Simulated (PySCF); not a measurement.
## Electronic structure of C₈H₁₂ (SMILES C#C/C=C/CCCC) in real space

Input file:

```
{"job": {"kind": "nmr", "xc": "PBE0", "basis": "pcSseg-1"}, "charge": 0, "multiplicity": 1}
C      4.888868     0.079764     1.021147
C      3.833373    -0.153689     0.497668
C      2.604350    -0.447407    -0.126567
C      1.582691     0.404706    -0.170119
C      0.272766     0.112616    -0.820746
C     -0.872651     0.148256     0.197322
C     -2.225760    -0.115418    -0.458114
C     -3.361333    -0.086519     0.557540
H      5.808101     0.288924     1.480515
H      2.535042    -1.425691    -0.587668
H      1.672753     1.375014     0.301451
H      0.080209     0.864791    -1.592668
H      0.302242    -0.867440    -1.302710
H     -0.687698    -0.604371     0.967659
H     -0.891252     1.124713     0.687292
H     -2.407210     0.639641    -1.227039
H     -2.203453    -1.090389    -0.950888
H     -3.413274     0.885177     1.044203
H     -4.314801    -0.277830     0.070672
H     -3.208114    -0.844169     1.323166
```

Run with:

```sh
OMP_NUM_THREADS=1 python probes_run.py task.json out
```

Geometry: GFN2-xTB.

Computed with PySCF 2.14.0, PBE0/pcSseg-1, SCF density, gas phase, non-relativistic.

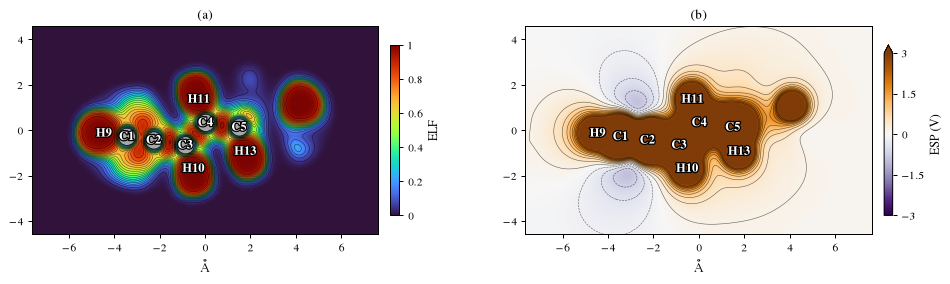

Figure 1. (a) ELF; (b) electrostatic potential on the plane of atoms C4, C5 and H13. Grey discs cover the atomic cores in the ELF map.

### What do the fields say about this system?

The plane passes through C and H nuclei.
C–C (1.20 Å): the ELF peaks at about 0.85 between the atoms: a multiple bond.
C–H (1.05 Å): the ELF climbs to about 1 towards the hydrogen, as it does in any bond to H: an ordinary covalent bond to hydrogen.
C–C (1.33 Å): the ELF peaks at about 0.95 between the atoms (a short, multiple covalent bond).
Outside the dense part of the molecule the potential is most negative (−0.9 V) near C1.

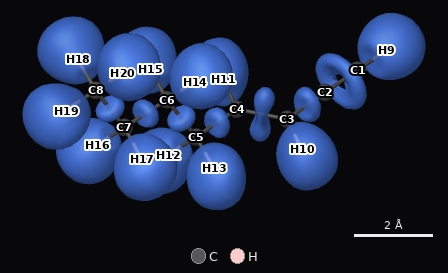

Figure 2. Isosurface of the electron localisation function at 0.85 (blue), seen at a tilt. Only the valence region is drawn (cores and ρ < 0.01 e/Å³ removed).

### Where are the electrons localised?

The ELF exceeds this value in seven regions between bonded C–C atoms (shared pairs) and twelve regions around hydrogen nuclei.

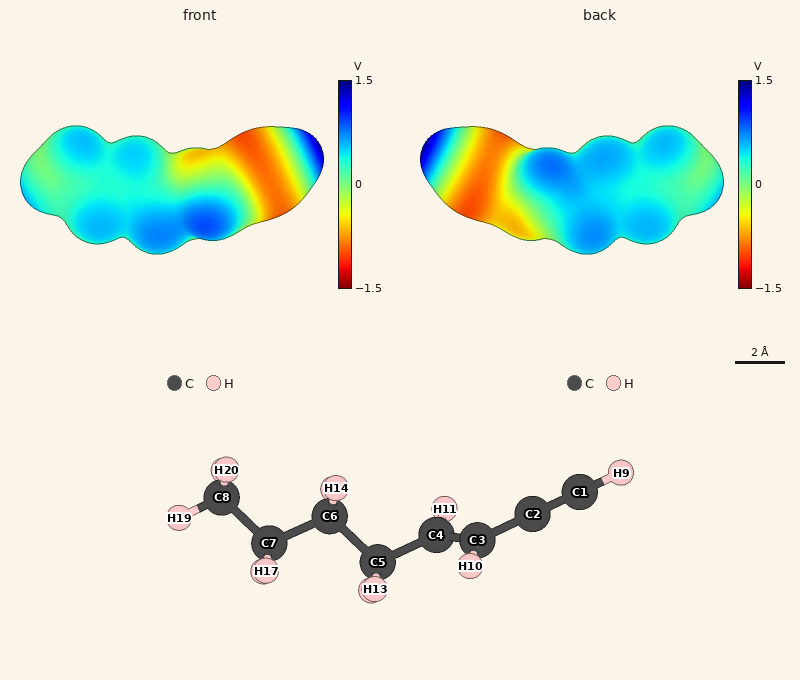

Figure 3. The electrostatic potential painted on the density surface at 0.002 e/bohr³, seen from the front and from behind; the colour scale runs from red (negative) to blue (positive). The bare structure is drawn below in the same view.

### Describe the electrostatic potential map.

The most negative region (about −1.0 V, or −23 kcal/mol for a unit charge) lies over C1 and C2, the most positive (about +1.4 V, or +32 kcal/mol for a unit charge) over H9.

The PBE0/pcSseg-1 NMR shielding run behind this (20 atoms in its input) took 42 s (wall time) on one thread of Arm Neoverse V1, with a peak memory of 0.85 GiB. The host was shared with other jobs.
